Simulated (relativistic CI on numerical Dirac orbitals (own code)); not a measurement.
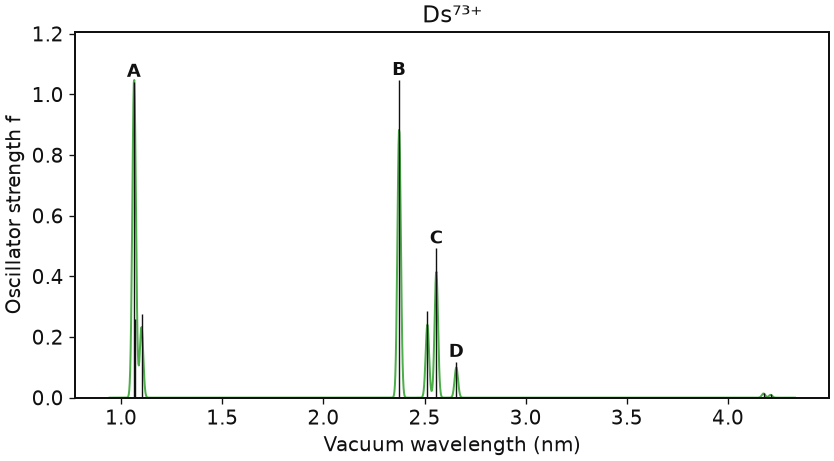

Absorption lines from the lowest level (oscillator strengths f) for Ds⁷³⁺. The envelope is a Gaussian of full width 0.02 nm, scaled to the tallest stick. A: 4p⁵ 4d² [4p₁/₂ (4d₃/₂)²] J = 3/2 ← 4p⁶ 4d ²D₃/₂, 1.063 nm, f = 1.0; B: 4p⁶ 4f ²F°₅/₂ ← 4p⁶ 4d ²D₃/₂, 2.375 nm, f = 1.0; C: 4p⁵ 4d² [(4p₃/₂)³ 4d₃/₂ 4d₅/₂] J = 3/2 ← 4p⁶ 4d ²D₃/₂, 2.558 nm, f = 0.49; D: 4p⁵ 4d² [(4p₃/₂)³ 4d₃/₂ 4d₅/₂] J = 5/2 ← 4p⁶ 4d ²D₃/₂, 2.657 nm, f = 0.12. The strongest, B, lies in the soft X-ray region.

## Relativistic CI calculation for Ds⁷³⁺

System: Ds⁷³⁺.
Method: Dirac-Coulomb-Breit CI, KLI orbitals optimised for each configuration, model QED (radiative potential, 1s self-energy scaled to tabulated hydrogen-like ionisation energies) (relativistic CI on numerical Dirac orbitals, in-house).

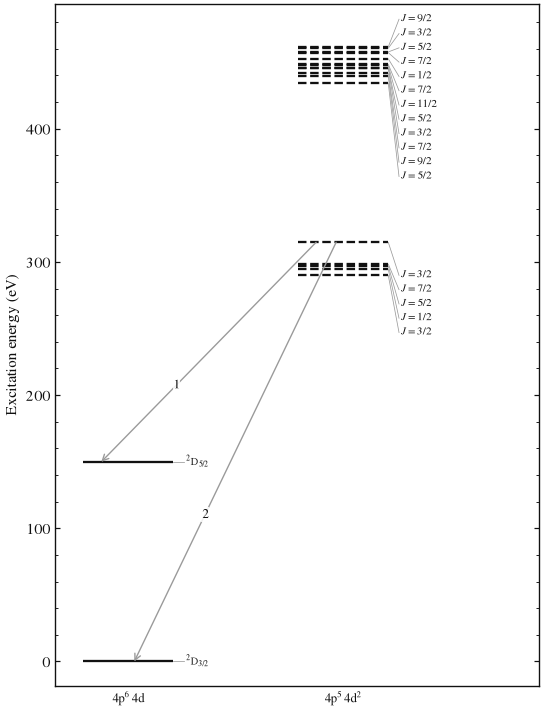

Levels of Ds LXXIV (Ds⁷³⁺) with 2 numbered transitions. Rates are at computed energies, in the length gauge.

```
No.                                Upper         Lower  Type  λ (vacuum)   A (s⁻¹)
  1  4p⁵ 4d² [(4p₃/₂)³ (4d₃/₂)²] J = 3/2  4p⁶ 4d ²D₅/₂    E1    7.522 nm   1.5×10⁷
  2  4p⁵ 4d² [(4p₃/₂)³ (4d₃/₂)²] J = 3/2  4p⁶ 4d ²D₃/₂    E1    3.940 nm  1.7×10¹⁰
```

Line 2 has the largest rate; it falls in the soft X-ray region.

Input and output of the run follow.

## Input file
```
atom Ds  Z=110  charge=73  electrons=37
nucleus A=282  rms_radius_fm=6.0522
hamiltonian dirac-coulomb  breit=on  qed=on  c_scale=1
orbitals kli  potential=per-configuration
slater_scale 1
correlation none
mixing on
configurations
  [Kr] 4d
  [Kr] 4f
  [Ar] 3d10 4s2 4p5 4d2
end
```

Launched within a batch (the task file carries these settings):
```bash
python <driver script> task.json out
```

The program writes its results to a structured record and prints no log; tables and figures of this report are taken from that record.

## The lowest 45 levels

| Configuration | Level | E (eV) | LS purity (%) | Landé g | Lifetime (s; – stable or not computed) |
| --- | --- | --- | --- | --- | --- |
| 4p⁶ 4d | ²D₃/₂ | 0 | 100 | 0.786 | – |
| 4p⁶ 4d | ²D₅/₂ | 149.9 | 100 | 1.188 | 5.3×10⁻⁸ |
| 4p⁵ 4d² | [(4p₃/₂)³ (4d₃/₂)²] J = 3/2 | 290.0 | 34 | 0.936 | 8.2×10⁻¹¹ |
| 4p⁵ 4d² | [(4p₃/₂)³ (4d₃/₂)²] J = 1/2 | 294.5 | 76 | 0.187 | 1.2×10⁻¹¹ |
| 4p⁵ 4d² | [(4p₃/₂)³ (4d₃/₂)²] J = 5/2 | 296.9 | 31 | 0.995 | 2.4×10⁻¹¹ |
| 4p⁵ 4d² | [(4p₃/₂)³ (4d₃/₂)²] J = 7/2 | 298.4 | 35 | 1.013 | 9.1×10⁻⁸ |
| 4p⁵ 4d² | [(4p₃/₂)³ (4d₃/₂)²] J = 3/2 | 314.7 | 37 | 1.307 | 5.9×10⁻¹¹ |
| 4p⁵ 4d² | [(4p₃/₂)³ 4d₃/₂ 4d₅/₂] J = 5/2 | 434.2 | 47 | 1.258 | 6.3×10⁻¹⁰ |
| 4p⁵ 4d² | [(4p₃/₂)³ 4d₃/₂ 4d₅/₂] J = 9/2 | 439.5 | 69 | 1.161 | 3.9×10⁻⁸ |
| 4p⁵ 4d² | [(4p₃/₂)³ 4d₃/₂ 4d₅/₂] J = 7/2 | 441.6 | 43 | 1.233 | 2.9×10⁻¹¹ |
| 4p⁵ 4d² | [(4p₃/₂)³ 4d₃/₂ 4d₅/₂] J = 3/2 | 445.3 | 47 | 1.096 | 1.3×10⁻¹¹ |
| 4p⁵ 4d² | [(4p₃/₂)³ 4d₃/₂ 4d₅/₂] J = 5/2 | 445.9 | 37 | 1.199 | 2.5×10⁻¹¹ |
| 4p⁵ 4d² | [(4p₃/₂)³ 4d₃/₂ 4d₅/₂] J = 11/2 | 447.6 | 76 | 1.121 | 2.8×10⁻⁵ |
| 4p⁵ 4d² | [(4p₃/₂)³ 4d₃/₂ 4d₅/₂] J = 7/2 | 448.4 | 45 | 1.067 | 6.4×10⁻¹⁰ |
| 4p⁵ 4d² | [(4p₃/₂)³ 4d₃/₂ 4d₅/₂] J = 1/2 | 452.5 | 36 | 1.616 | 1.9×10⁻⁹ |
| 4p⁵ 4d² | [(4p₃/₂)³ 4d₃/₂ 4d₅/₂] J = 7/2 | 457.1 | 34 | 1.115 | 7.6×10⁻¹¹ |
| 4p⁵ 4d² | [(4p₃/₂)³ 4d₃/₂ 4d₅/₂] J = 5/2 | 457.7 | 47 | 1.233 | 3.8×10⁻¹¹ |
| 4p⁵ 4d² | [(4p₃/₂)³ 4d₃/₂ 4d₅/₂] J = 3/2 | 460.4 | 39 | 1.467 | 4.8×10⁻¹¹ |
| 4p⁵ 4d² | [(4p₃/₂)³ 4d₃/₂ 4d₅/₂] J = 9/2 | 461.5 | 66 | 1.086 | 1.0×10⁻⁶ |
| 4p⁵ 4d² | [(4p₃/₂)³ 4d₃/₂ 4d₅/₂] J = 5/2 | 466.6 | 47 | 0.879 | 1.3×10⁻¹² |
| 4p⁵ 4d² | [(4p₃/₂)³ 4d₃/₂ 4d₅/₂] J = 3/2 | 484.6 | 47 | 0.866 | 2.0×10⁻¹³ |
| 4p⁵ 4d² | [(4p₃/₂)³ 4d₃/₂ 4d₅/₂] J = 1/2 | 493.2 | 74 | 0.621 | 1.7×10⁻¹³ |
| 4p⁶ 4f | ²F°₅/₂ | 522.1 | 59 | 0.864 | 1.2×10⁻¹³ |
| 4p⁶ 4f | ²F°₇/₂ | 542.5 | 91 | 1.142 | 2.0×10⁻¹² |
| 4p⁵ 4d² | [(4p₃/₂)³ (4d₅/₂)²] J = 11/2 | 588.5 | 76 | 1.217 | 2.9×10⁻⁸ |
| 4p⁵ 4d² | [(4p₃/₂)³ (4d₅/₂)²] J = 5/2 | 593.8 | 53 | 1.204 | 2.8×10⁻¹⁰ |
| 4p⁵ 4d² | [(4p₃/₂)³ (4d₅/₂)²] J = 9/2 | 596.9 | 52 | 1.202 | 2.6×10⁻⁸ |
| 4p⁵ 4d² | [(4p₃/₂)³ (4d₅/₂)²] J = 7/2 | 601.6 | 49 | 1.235 | 2.3×10⁻¹² |
| 4p⁵ 4d² | [(4p₃/₂)³ (4d₅/₂)²] J = 1/2 | 604.2 | 60 | 1.088 | 1.1×10⁻¹⁰ |
| 4p⁵ 4d² | [(4p₃/₂)³ (4d₅/₂)²] J = 3/2 | 621.7 | 54 | 1.281 | 5.4×10⁻¹⁰ |
| 4p⁵ 4d² | [(4p₃/₂)³ (4d₅/₂)²] J = 7/2 | 623.8 | 46 | 1.160 | 3.1×10⁻¹³ |
| 4p⁵ 4d² | [(4p₃/₂)³ (4d₅/₂)²] J = 3/2 | 639.4 | 57 | 1.266 | 1.9×10⁻¹³ |
| 4p⁵ 4d² | [(4p₃/₂)³ (4d₅/₂)²] J = 5/2 | 642.9 | 58 | 1.161 | 1.5×10⁻¹³ |
| 4p⁵ 4d² | [4p₁/₂ (4d₃/₂)²] J = 5/2 | 1126 | 48 | 0.751 | 9.9×10⁻¹⁴ |
| 4p⁵ 4d² | [4p₁/₂ (4d₃/₂)²] J = 1/2 | 1159 | 53 | 0.645 | 3.3×10⁻¹⁴ |
| 4p⁵ 4d² | [4p₁/₂ (4d₃/₂)²] J = 3/2 | 1166 | 49 | 0.802 | 1.6×10⁻¹⁴ |
| 4p⁵ 4d² | [4p₁/₂ 4d₃/₂ 4d₅/₂] J = 7/2 | 1270 | 49 | 1.006 | 1.7×10⁻¹¹ |
| 4p⁵ 4d² | [4p₁/₂ 4d₃/₂ 4d₅/₂] J = 5/2 | 1271 | 25 | 1.050 | 8.8×10⁻¹³ |
| 4p⁵ 4d² | [4p₁/₂ 4d₃/₂ 4d₅/₂] J = 3/2 | 1274 | 42 | 1.140 | 3.1×10⁻¹² |
| 4p⁵ 4d² | [4p₁/₂ 4d₃/₂ 4d₅/₂] J = 1/2 | 1276 | 49 | 1.761 | 1.6×10⁻¹⁰ |
| 4p⁵ 4d² | [4p₁/₂ 4d₃/₂ 4d₅/₂] J = 9/2 | 1280 | 56 | 1.001 | 1.6×10⁻¹⁰ |
| 4p⁵ 4d² | [4p₁/₂ 4d₃/₂ 4d₅/₂] J = 5/2 | 1304 | 34 | 1.136 | 2.5×10⁻¹⁴ |
| 4p⁵ 4d² | [4p₁/₂ 4d₃/₂ 4d₅/₂] J = 7/2 | 1308 | 54 | 1.094 | 2.5×10⁻¹⁴ |
| 4p⁵ 4d² | [4p₁/₂ 4d₃/₂ 4d₅/₂] J = 3/2 | 1311 | 40 | 1.326 | 2.5×10⁻¹⁴ |
| 4p⁵ 4d² | [4p₁/₂ (4d₅/₂)²] J = 7/2 | 1420 | 40 | 1.235 | 1.5×10⁻¹¹ |

## Summary

```
           quantity                                                                 value
            outcome                                                             converged
       lowest level                                                          4p⁶ 4d ²D₃/₂
first excited level                                          4p⁶ 4d ²D₅/₂, 1,208,844 cm⁻¹
    levels computed                                                                    49
     SCF iterations                                                                    22
           hardware  1 thread of Arm Neoverse N1, 98 GiB of memory available, shared host
```

## Remarks

Limits: only a limited list of configurations is included, so lower levels can be missing.

The run behind this needed 0.21 s of wall time on one thread of Arm Neoverse N1. The machine was shared, so the time is rough.
